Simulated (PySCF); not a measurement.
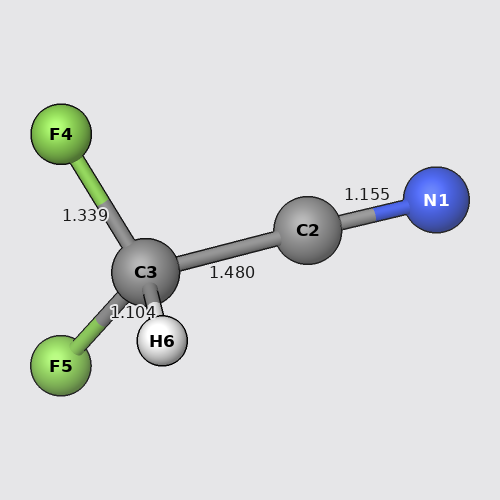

Bond lengths are marked in Å; every bond is drawn as one stick. The geometry was computed by an optimisation with PBE0-D3(BJ)/def2-SVP. No frequency run is at hand to confirm it as a minimum.

**Assign a bond order to each marked bond.**

N1–C2 triple; C2–C3 single; C3–F4 single; C3–H6 single.

**Give the structure as SMILES.**

N#CC(F)F

Time and hardware: the PBE0-D3(BJ)/def2-SVP geometry optimisation behind this (6 atoms in its input) took 11 s on one thread of Arm Neoverse V1, with a peak memory of 0.3 GiB. The host was shared, so the time is rough.
